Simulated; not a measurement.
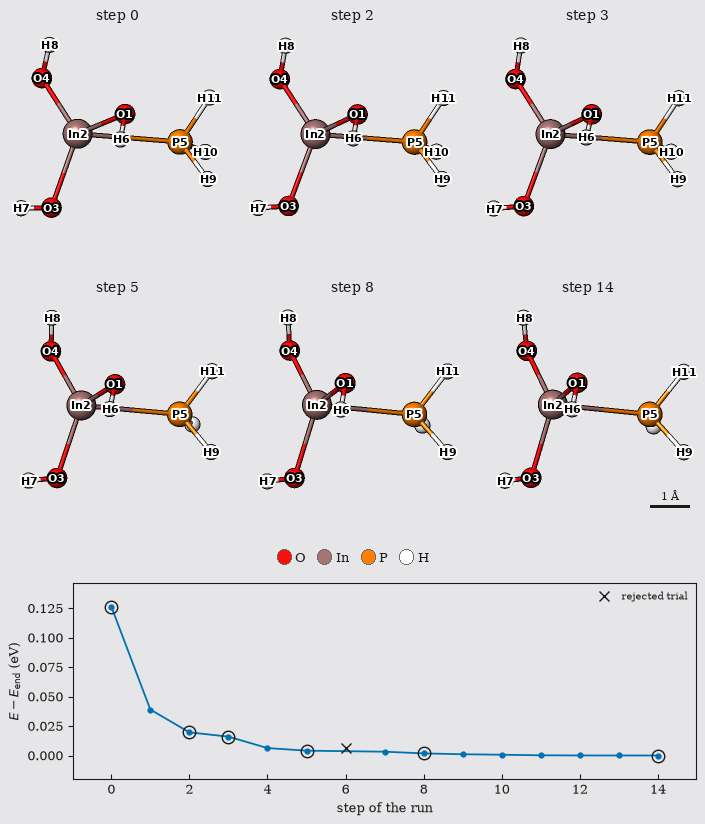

Frames of a relaxation of InPH₆O₃, marked on the history of the run. Style: ball-and-stick. Shown from a free direction.

The start comes from PBE-D4/def2-SVP.

All numbers below come from RKS PBE0-D4/def2-TZVP.

Input file:
```yaml
crystal:
  periodic: [false, false, false]
  atoms:
    - {symbol: O, position_ang: [-1.537409, 0.673956, 0.882864]}
    - {symbol: In, position_ang: [0.037619, -0.638897, 0.847071]}
    - {symbol: O, position_ang: [1.724858, -0.110080, 1.843380]}
    - {symbol: O, position_ang: [-0.252546, -2.577374, 0.313070]}
    - {symbol: P, position_ang: [0.206354, 0.864943, -1.551796]}
    - {symbol: H, position_ang: [-1.413922, 1.281322, 1.638812]}
    - {symbol: H, position_ang: [2.246205, -0.921402, 2.001216]}
    - {symbol: H, position_ang: [-1.214914, -2.706698, 0.200857]}
    - {symbol: H, position_ang: [0.347238, 2.249773, -1.228295]}
    - {symbol: H, position_ang: [0.998266, 0.876063, -2.751470]}
    - {symbol: H, position_ang: [-1.076450, 0.951495, -2.175010]}
basis:
  gaussian: {orbitals: def2-TZVP}
hamiltonian: {xc: pbe0, dispersion: d4}
relax: {f_tol: 0.005, max_steps: 150}
```

Command:
```bash
dft run in.yaml --threads 4 --pin off --events-out ev --progress --plain --max-ram 11315MiB
```

Describe the path.

Answer. Over 13 accepted moves (14 points after the start) the energy falls by 0.126 eV. The largest force component goes from 0.91 to 0.0035 eV/Å. The line search rejected the trial step at point 6 of the run, counted from 0. The atom that moves furthest after the best rigid fit is O1 (0.62 Å). Largest moves by element: O 0.62 Å, H 0.60 Å, In 0.21 Å, P 0.01 Å. Near-neighbour distances that change, for instance: In2–P5 2.836 → 2.771 Å, O1–In2 2.051 → 1.996 Å, In2–O3 2.030 → 1.996 Å, P5–H10 1.438 → 1.409 Å. Bond angles that change, for instance: O1–In2–P5 73.8° → 96.3°, In2–P5–H10 138.0° → 119.0°, O4–In2–P5 107.0° → 96.2°. From step 0 to 2: H10 moves most (0.10 Å), energy −0.107 eV. From step 2 to 3: H6 moves most (0.07 Å), energy −0.004 eV. From step 3 to 5: O1 moves most (0.25 Å), energy −0.012 eV. From step 5 to 8: O1 moves most (0.16 Å), energy −0.002 eV. From step 8 to 14: H6 moves most (0.11 Å), energy −0.002 eV.
